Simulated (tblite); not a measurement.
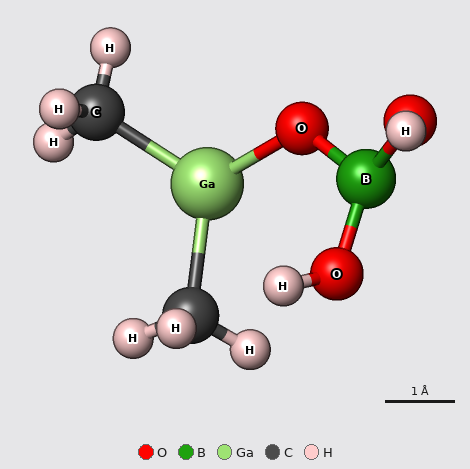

The input geometry (ball-and-stick view, seen at an oblique angle). Sticks mark near contacts.

# Geometry relaxation, with input and output: C2H8BGaO3 (part 1 of 2)

- system: C2H8BGaO3, SMILES [CH3][Ga]([CH3])[O]B(O)O
- method: GFN2-xTB geometry optimisation, gas phase (tblite 0.8.0)

## Output
```
step      E/eV     max force
  0    -626.78361    4.957
  1    -627.71949    3.587
  2    -628.49495    1.835
  3    -628.61497    0.668
  4    -628.67514    0.583
  5    -628.70982    0.682
  6    -628.78134    0.728
  7    -628.84162    0.851
  8    -628.89442    0.683
  9    -628.92283    0.302
 10    -628.94005    0.355
 11    -628.96256    0.426
 12    -628.98057    0.514
 13    -629.00005    0.469
 14    -629.01402    0.312
 15    -629.03240    0.368
 16    -629.05244    0.665
 17    -629.08466    1.001
 18    -629.12036    0.935
 19    -629.17536    0.617
 20    -629.19765    1.411
 21    -629.23607    1.307
 22    -629.27633    1.070
 23    -629.31685    0.523
 24    -629.34957    0.537
 25    -629.40330    0.563
 26    -629.42457    0.450
 27    -629.44788    0.827
 28    -629.34488    2.693
 29    -629.47477    0.326
 30    -629.48464    0.286
 31    -629.49879    0.505
 32    -629.50387    0.223
 33    -629.50928    0.136
 34    -629.51404    0.173
 35    -629.51750    0.125
 36    -629.51942    0.119
 37    -629.52140    0.103
 38    -629.52344    0.129
 39    -629.52506    0.105
 40    -629.52643    0.128
 41    -629.52772    0.134
 42    -629.52918    0.141
 43    -629.53079    0.135
 44    -629.53243    0.142
 45    -629.53394    0.150
 46    -629.53538    0.105
 47    -629.53676    0.122
 48    -629.53815    0.121
 49    -629.53954    0.107
 50    -629.54088    0.128
 51    -629.54220    0.097
 52    -629.54360    0.125
 53    -629.54507    0.117
 54    -629.54657    0.132
 55    -629.54787    0.125
 56    -629.54896    0.086
 57    -629.55002    0.060
 58    -629.55106    0.079
 59    -629.55186    0.074
 60    -629.55247    0.081
 61    -629.55309    0.069
 62    -629.55408    0.097
 63    -629.55606    0.160
 64    -629.55988    0.194
 65    -629.56446    0.178
 66    -629.56771    0.219
 67    -629.56955    0.100
 68    -629.57060    0.085
 69    -629.57152    0.082
 70    -629.57278    0.083
 71    -629.57372    0.071
 72    -629.57468    0.080
 73    -629.57565    0.099
 74    -629.57679    0.101
 75    -629.57840    0.106
 76    -629.58052    0.134
 77    -629.58249    0.150
 78    -629.58465    0.176
 79    -629.58749    0.205
 80    -629.59198    0.220
 81    -629.59854    0.301
 82    -629.59959    0.777
 83    -629.60453    0.512
 84    -629.61422    0.319
 85    -629.62366    0.215
 86    -629.63071    0.326
 87    -629.63772    0.339
 88    -629.64236    0.149
 89    -629.64373    0.100
 90    -629.64511    0.087
 91    -629.64545    0.141
 92    -629.64625    0.070
 93    -629.64694    0.076
 94    -629.64833    0.090
 95    -629.64971    0.073
 96    -629.65108    0.077
 97    -629.65228    0.081
 98    -629.65338    0.069
 99    -629.65427    0.062
100    -629.65511    0.084
101    -629.65606    0.084
102    -629.65722    0.115
103    -629.65878    0.146
104    -629.66072    0.141
105    -629.66322    0.188
106    -629.66530    0.179
107    -629.66714    0.136
108    -629.66847    0.132
109    -629.67033    0.128
110    -629.67192    0.149
111    -629.67337    0.091
112    -629.67486    0.079
113    -629.67622    0.098
114    -629.67793    0.154
115    -629.68000    0.163
116    -629.68238    0.189
117    -629.68446    0.108
118    -629.68607    0.093
119    -629.68695    0.117
120    -629.68705    0.137
121    -629.68810    0.115
122    -629.68875    0.129
123    -629.69016    0.091
124    -629.69093    0.045
125    -629.69132    0.050
126    -629.69158    0.067
127    -629.69193    0.076
128    -629.69233    0.054
129    -629.69264    0.049
130    -629.69283    0.038
131    -629.69295    0.025
132    -629.69304    0.024
133    -629.69309    0.019
134    -629.69313    0.019
135    -629.69316    0.016
136    -629.69320    0.015
137    -629.69325    0.016
138    -629.69329    0.018
139    -629.69333    0.017
140    -629.69337    0.018
141    -629.69339    0.013
142    -629.69340    0.007
```

## Trajectory as extended XYZ (Å, eV, eV/Å), 30 frames, from step=0 to step=142
```
15
Properties=species:S:1:pos:R:3:forces:R:3 step=0 energy=-626.78361
O     1.2756   -2.8435    0.0684    0.3230   2.8000  -0.0870
B     1.2498   -1.3789   -0.2450   -4.7390  -1.3140   0.6200
O     0.9131   -1.0036   -1.6657    0.4410  -0.3230   1.5990
O     0.6662   -0.4970    0.8309    2.0700  -1.2980  -2.8670
Ga   -0.0631    1.2096    0.5365    0.8530  -1.8960  -0.2730
C    -1.6019    1.6728    1.6138   -0.8240  -0.6200  -1.3080
C    -0.1034    1.8056   -1.3291    0.2900   1.1480   0.8980
H     0.8576   -3.5463   -0.4524    0.4880   1.0400  -0.1870
H     0.0056   -1.0723   -2.0407    1.1920  -0.2080   1.0580
H    -1.4361    1.4804    2.5937    0.3220  -0.7520   3.1810
H    -1.8135    2.6885    1.5280   -0.4200   1.8350  -0.3260
H    -2.4749    1.1109    1.2858   -0.0680  -0.1210  -0.0800
H    -0.6605    1.1544   -1.9031   -1.0110  -1.4510  -1.2200
H     0.8800    1.8695   -1.6824    1.3690   0.1370  -0.8990
H    -0.5824    2.7534   -1.3802   -0.2870   1.0240  -0.1090
15
Properties=species:S:1:pos:R:3:forces:R:3 step=5 energy=-628.70982
O     1.2579   -2.7371    0.0920   -0.4300   0.1540   0.3100
B     0.9673   -1.4550   -0.2520    0.2510   0.1730   0.6100
O     0.9346   -1.0282   -1.5795   -0.0580  -0.1250  -0.1050
O     0.7714   -0.5285    0.7122   -0.0250  -0.2260  -0.0520
Ga   -0.0261    1.0588    0.5099   -0.3610   0.0910  -0.1780
C    -1.6225    1.6684    1.6597    0.1710  -0.2590  -0.0930
C    -0.0880    1.8445   -1.3619    0.1050   0.0710   0.1760
H     0.9296   -3.4366   -0.4667    0.3320   0.0140  -0.3010
H     0.0771   -1.0976   -1.9814   -0.1320  -0.1270  -0.2330
H    -1.4543    1.4530    2.7038   -0.1950  -0.0010   0.3400
H    -1.8203    2.7294    1.5094    0.1270  -0.0770   0.0290
H    -2.4849    1.1037    1.2895    0.0660   0.0570   0.1860
H    -0.6694    1.1310   -1.9375   -0.0300   0.0500  -0.2760
H     0.9221    1.8869   -1.7501    0.0640   0.1300  -0.3510
H    -0.5827    2.8107   -1.3890    0.1130   0.0750  -0.0610
15
Properties=species:S:1:pos:R:3:forces:R:3 step=10 energy=-628.94005
O     1.0973   -2.7360    0.1845   -0.0250  -0.2440  -0.1040
B     0.9416   -1.4516   -0.1865   -0.2560   0.1430  -0.0290
O     0.9105   -1.0850   -1.5524    0.0110   0.0760   0.1040
O     0.7644   -0.5098    0.7465   -0.1190   0.1070  -0.0190
Ga   -0.1163    1.0178    0.4422    0.1950   0.1130   0.0650
C    -1.5853    1.6155    1.7204   -0.2640   0.0840   0.1000
C    -0.0527    1.8681   -1.4014   -0.0890   0.0410  -0.3410
H     1.0967   -3.3535   -0.5466    0.1760  -0.0690   0.0140
H     0.0795   -1.1681   -2.0181    0.1080  -0.2230   0.1450
H    -1.5290    1.4509    2.7995    0.2150  -0.0290  -0.2090
H    -1.7570    2.6768    1.5191    0.1300  -0.0250   0.1180
H    -2.4795    1.1064    1.3547   -0.1050  -0.1160   0.0530
H    -0.6532    1.1882   -2.0180   -0.0030   0.1910  -0.0810
H     0.9281    1.9372   -1.8769   -0.0170  -0.0300   0.1810
H    -0.5331    2.8466   -1.4089    0.0430  -0.0190   0.0050
15
Properties=species:S:1:pos:R:3:forces:R:3 step=15 energy=-629.03240
O     1.0211   -2.7695    0.1768   -0.0200   0.2050  -0.0780
B     0.8708   -1.4577   -0.1498    0.2580  -0.0620  -0.2050
O     0.9056   -1.0567   -1.5145   -0.2890   0.0380   0.2250
O     0.7186   -0.4938    0.7588   -0.1540  -0.2030   0.1240
Ga   -0.1060    1.0637    0.4274   -0.1710  -0.0640  -0.1830
C    -1.6168    1.6024    1.7297    0.2700  -0.0630  -0.1410
C    -0.0617    1.8901   -1.4619    0.0200   0.0200   0.2380
H     1.2153   -3.3447   -0.5668   -0.0350   0.0950   0.1110
H     0.1108   -1.2870   -1.9950    0.1870  -0.2120  -0.0460
H    -1.4735    1.4274    2.7909    0.1220  -0.1290   0.0480
H    -1.7185    2.6725    1.5625   -0.2500   0.0580   0.0190
H    -2.5197    1.0807    1.4004    0.0300   0.1630   0.0580
H    -0.6687    1.2538   -2.1049    0.0110   0.0310  -0.0760
H     0.9448    1.9446   -1.8711    0.0170  -0.0130  -0.0170
H    -0.5102    2.8776   -1.4240    0.0040   0.1350  -0.0780
15
Properties=species:S:1:pos:R:3:forces:R:3 step=20 energy=-629.19765
O     0.9331   -2.7684    0.1559    0.8250  -0.7110  -0.5860
B     0.8140   -1.4495   -0.1171   -0.4170   0.1540   0.5330
O     0.7557   -0.9712   -1.4187   -0.8140  -0.6160  -0.9740
O     0.5648   -0.5548    0.8364    0.0680   0.3460   0.0170
Ga   -0.1817    1.0414    0.3137   -0.2940  -0.2450   0.0750
C    -1.5696    1.5863    1.7208   -0.3120   0.1300   0.3080
C    -0.0736    1.9575   -1.5106    0.0700   0.0590  -0.3320
H     1.3803   -3.2828   -0.5459   -0.5680   0.3720   0.6240
H     0.2680   -1.6010   -1.9939    0.8190   0.6390   0.3270
H    -1.3089    1.3213    2.7550    0.0810   0.0930  -0.3000
H    -1.7763    2.6572    1.6538    0.2850   0.0520   0.0960
H    -2.5406    1.1292    1.5116    0.1040  -0.2800  -0.0940
H    -0.6613    1.4049   -2.2539    0.0560   0.0100   0.1970
H     0.9602    1.9523   -1.8617    0.0020   0.0740  -0.0050
H    -0.4521    2.9810   -1.4869    0.0950  -0.0770   0.1140
15
Properties=species:S:1:pos:R:3:forces:R:3 step=25 energy=-629.40330
O     0.9957   -2.7646    0.1728    0.0370   0.4550   0.3290
B     0.7142   -1.4485   -0.0724    0.1740  -0.0930  -0.1280
O     0.5611   -0.9873   -1.3953   -0.2890  -0.3660   0.1900
O     0.5336   -0.5239    0.8674   -0.1130  -0.1810  -0.2550
Ga   -0.3018    0.9897    0.2563    0.1060   0.2910  -0.0760
C    -1.5920    1.5961    1.7437    0.0840  -0.0930  -0.2570
C    -0.0527    1.9872   -1.5501   -0.0240  -0.0900   0.1320
H     1.3958   -3.2526   -0.5394   -0.0660  -0.1110  -0.2000
H     0.4503   -1.6914   -2.0443    0.1710   0.2520   0.0220
H    -1.2342    1.2962    2.7259    0.0150  -0.0160   0.0210
H    -1.7434    2.6757    1.7079   -0.0580  -0.1170   0.0280
H    -2.5352    1.0861    1.5358   -0.0850   0.1260   0.1630
H    -0.6552    1.4461   -2.2826    0.0440   0.0840  -0.0380
H     0.9854    1.9784   -1.8837   -0.0290  -0.0220   0.0290
H    -0.4095    3.0164   -1.4837    0.0340  -0.1180   0.0400
15
Properties=species:S:1:pos:R:3:forces:R:3 step=30 energy=-629.48464
O     1.0938   -2.7210    0.2071    0.1580   0.0370   0.0310
B     0.7169   -1.4519   -0.0825   -0.0380   0.0660   0.0970
O     0.4471   -1.0194   -1.3809   -0.1040  -0.0690  -0.0350
O     0.5150   -0.5224    0.8454   -0.1360   0.1350  -0.0420
Ga   -0.3257    1.0010    0.2430    0.2720  -0.0740   0.0480
C    -1.5903    1.6005    1.7153   -0.0180  -0.0550   0.1170
C    -0.0457    1.9746   -1.5260    0.0140   0.0230  -0.1060
H     1.3246   -3.2737   -0.5368   -0.0560  -0.0680  -0.0360
H     0.5329   -1.6615   -2.0872    0.0410  -0.0080  -0.0590
H    -1.2036    1.2954    2.6891   -0.0160  -0.0390  -0.0180
H    -1.7534    2.6787    1.7207   -0.0580  -0.0900  -0.0660
H    -2.5377    1.0859    1.5425   -0.0950   0.1190   0.1360
H    -0.6481    1.4419   -2.2618    0.0110   0.0360  -0.1200
H     0.9890    1.9752   -1.8660    0.0310  -0.0430   0.0160
H    -0.4029    3.0002   -1.4635   -0.0050   0.0280   0.0390
15
Properties=species:S:1:pos:R:3:forces:R:3 step=35 energy=-629.51750
O     1.1730   -2.6854    0.2153    0.0650   0.0420   0.0860
B     0.6946   -1.4511   -0.0752    0.0490  -0.0260  -0.0810
O     0.3597   -1.0732   -1.3792   -0.0180   0.0500  -0.0240
O     0.4794   -0.5096    0.8377    0.0180  -0.0850  -0.0590
Ga   -0.3164    1.0067    0.2358   -0.1060   0.0440  -0.0180
C    -1.5947    1.5870    1.7192   -0.0510   0.0010   0.0390
C    -0.0368    1.9787   -1.5437    0.0120  -0.0120   0.0040
H     1.2917   -3.2755   -0.5262   -0.0050  -0.0490  -0.0260
H     0.5910   -1.6590   -2.1052   -0.0570  -0.0010   0.1110
H    -1.1812    1.2774    2.6800   -0.0170   0.0090   0.0090
H    -1.7624    2.6628    1.7209    0.0510   0.0280   0.0070
H    -2.5642    1.1042    1.5898   -0.0210  -0.0540   0.0310
H    -0.6374    1.4640   -2.2960    0.0420   0.0670  -0.0250
H     1.0047    1.9710   -1.8655   -0.0110   0.0150  -0.0100
H    -0.3889    3.0058   -1.4495    0.0490  -0.0270  -0.0440
15
Properties=species:S:1:pos:R:3:forces:R:3 step=40 energy=-629.52643
O     1.2095   -2.6707    0.2167    0.0340   0.0510  -0.0130
B     0.6951   -1.4521   -0.0829   -0.0340   0.0160   0.0410
O     0.3243   -1.0868   -1.3797    0.0500  -0.0210   0.0400
O     0.4622   -0.5149    0.8272    0.0030   0.0720   0.0120
Ga   -0.3478    1.0057    0.2242   -0.0420  -0.0370  -0.0250
C    -1.6088    1.5801    1.7350    0.0180  -0.0150  -0.0690
C    -0.0284    1.9830   -1.5563   -0.0030   0.0160   0.0090
H     1.2949   -3.2780   -0.5160    0.0240  -0.0480  -0.0120
H     0.5943   -1.6755   -2.0854   -0.0730  -0.0410  -0.0970
H    -1.1763    1.2694    2.6862    0.0060   0.0090   0.0140
H    -1.7512    2.6601    1.7281   -0.0330  -0.0140   0.0380
H    -2.5819    1.0982    1.6251    0.0020   0.0260   0.0210
H    -0.6227    1.4971   -2.3305   -0.0030  -0.0140  -0.0080
H     1.0143    1.9743   -1.8727    0.0330  -0.0320   0.0460
H    -0.3655    3.0137   -1.4605    0.0160   0.0320   0.0030
15
Properties=species:S:1:pos:R:3:forces:R:3 step=45 energy=-629.53394
O     1.2530   -2.6499    0.2103   -0.0110  -0.0470   0.0210
B     0.6960   -1.4475   -0.0825    0.0450  -0.0160  -0.0400
O     0.3157   -1.1001   -1.3813   -0.0430  -0.0020  -0.0210
O     0.4474   -0.5046    0.8198    0.0210  -0.0240  -0.0530
Ga   -0.3908    0.9954    0.1994    0.0340   0.0180   0.0020
C    -1.6152    1.5738    1.7346   -0.0460   0.0290   0.0890
C    -0.0243    1.9921   -1.5638    0.0030  -0.0100  -0.0170
H     1.3091   -3.2910   -0.5003    0.0150   0.1340   0.0640
H     0.5586   -1.7027   -2.0872   -0.0520  -0.0020  -0.0170
H    -1.1650    1.2650    2.6807    0.0290  -0.0230  -0.0540
H    -1.7600    2.6534    1.7488    0.0040   0.0140  -0.0340
H    -2.5965    1.1036    1.6606   -0.0210  -0.0280  -0.0190
H    -0.6073    1.5254   -2.3594    0.0180  -0.0030   0.0070
H     1.0286    1.9591   -1.8482   -0.0100  -0.0350   0.0450
H    -0.3374    3.0317   -1.4730    0.0130  -0.0050   0.0260
15
Properties=species:S:1:pos:R:3:forces:R:3 step=50 energy=-629.54088
O     1.2874   -2.6290    0.2236   -0.0380   0.1000   0.0510
B     0.7087   -1.4439   -0.0939   -0.0600   0.0330  -0.0160
O     0.2948   -1.1202   -1.3889   -0.0480  -0.0140  -0.0320
O     0.4461   -0.4929    0.7945    0.0380   0.0460   0.0230
Ga   -0.4201    0.9943    0.1864   -0.0210   0.0390   0.0350
C    -1.6343    1.5716    1.7443    0.0370  -0.0280  -0.0830
C    -0.0197    1.9960   -1.5690    0.0040  -0.0280   0.0510
H     1.3324   -3.2721   -0.4793    0.0660  -0.0730  -0.0820
H     0.4990   -1.7279   -2.1029   -0.0070  -0.0260   0.0290
H    -1.1469    1.2532    2.6671   -0.0180  -0.0010   0.0080
H    -1.7680    2.6531    1.7569   -0.0140  -0.0270   0.0020
H    -2.6169    1.0999    1.6887    0.0240   0.0080   0.0070
H    -0.5874    1.5471   -2.3854    0.0200   0.0160   0.0190
H     1.0422    1.9304   -1.8094    0.0000  -0.0030  -0.0090
H    -0.3054    3.0439   -1.4742    0.0170  -0.0420  -0.0040
15
Properties=species:S:1:pos:R:3:forces:R:3 step=55 energy=-629.54787
O     1.2903   -2.5985    0.2328    0.0260  -0.0500  -0.1120
B     0.6917   -1.4295   -0.1067    0.0260   0.0100   0.0040
O     0.2507   -1.1440   -1.4011   -0.0390  -0.0320  -0.0180
O     0.4543   -0.4622    0.7720   -0.0300   0.0180  -0.0310
Ga   -0.4478    1.0038    0.1785    0.0260  -0.0280  -0.0330
C    -1.6434    1.5590    1.7437   -0.0040   0.0140   0.0460
C    -0.0093    1.9923   -1.5670    0.0350   0.0270  -0.0270
H     1.3961   -3.2431   -0.4682   -0.0030   0.0610   0.0640
H     0.4410   -1.7758   -2.0996   -0.0240   0.0240   0.0850
H    -1.1365    1.2382    2.6567   -0.0130   0.0080  -0.0110
H    -1.7740    2.6404    1.7655   -0.0180   0.0050   0.0060
H    -2.6298    1.0944    1.7196    0.0120  -0.0210  -0.0400
H    -0.5626    1.5782   -2.4103   -0.0110  -0.0520   0.0420
H     1.0566    1.9036   -1.7825    0.0170  -0.0170   0.0000
H    -0.2655    3.0467   -1.4751    0.0010   0.0310   0.0260
15
Properties=species:S:1:pos:R:3:forces:R:3 step=60 energy=-629.55247
O     1.3296   -2.5571    0.2208    0.0470   0.0150   0.0220
B     0.6875   -1.4138   -0.1225   -0.0140  -0.0100   0.0120
O     0.1831   -1.1725   -1.4023   -0.0130   0.0380   0.0520
O     0.4571   -0.4347    0.7435    0.0060  -0.0290   0.0430
Ga   -0.4750    1.0060    0.1627    0.0260   0.0430   0.0330
C    -1.6537    1.5555    1.7442   -0.0070  -0.0040  -0.0100
C     0.0099    1.9951   -1.5638   -0.0080  -0.0130   0.0140
H     1.4293   -3.2256   -0.4542   -0.0090   0.0010  -0.0540
H     0.3916   -1.8079   -2.0880   -0.0310  -0.0580  -0.0470
H    -1.1277    1.2302    2.6436   -0.0120   0.0040   0.0220
H    -1.7904    2.6361    1.7760   -0.0200  -0.0100  -0.0010
H    -2.6354    1.0811    1.7291    0.0000  -0.0080  -0.0190
H    -0.5420    1.5824   -2.4084    0.0030   0.0100  -0.0040
H     1.0771    1.8750   -1.7553    0.0060   0.0230  -0.0270
H    -0.2289    3.0538   -1.4669    0.0270  -0.0030  -0.0360
15
Properties=species:S:1:pos:R:3:forces:R:3 step=65 energy=-629.56446
O     1.4347   -2.4825    0.1721   -0.0570  -0.0060  -0.0750
B     0.6836   -1.3913   -0.1318    0.0490  -0.0630   0.0160
O     0.0608   -1.2177   -1.3721    0.0210  -0.0190   0.0370
O     0.4792   -0.4094    0.7390    0.0070  -0.0220  -0.0740
Ga   -0.4494    1.0485    0.1970    0.1290  -0.0810  -0.0790
C    -1.6712    1.5472    1.7438   -0.0440   0.0290   0.1330
C     0.0579    1.9912   -1.5438    0.0990   0.0630  -0.1340
H     1.4808   -3.1688   -0.4932    0.0180   0.0400   0.0090
H     0.2252   -1.8751   -2.0553   -0.0350   0.0810   0.1350
H    -1.1711    1.2360    2.6667   -0.0540   0.0160  -0.0710
H    -1.8542    2.6211    1.7776   -0.0240  -0.0080   0.0070
H    -2.6314    1.0331    1.6804   -0.0040  -0.0020   0.0190
H    -0.5099    1.5573   -2.3702   -0.0120   0.0790   0.0380
H     1.1201    1.8515   -1.7632   -0.0330  -0.0480   0.0670
H    -0.1433    3.0624   -1.4886   -0.0600  -0.0590  -0.0270
```

The GFN2-xTB geometry optimisation behind this (15 atoms in its input) needed 2.4 s of wall time on one thread of AMD EPYC 7R43. The host was shared, so the time is rough.
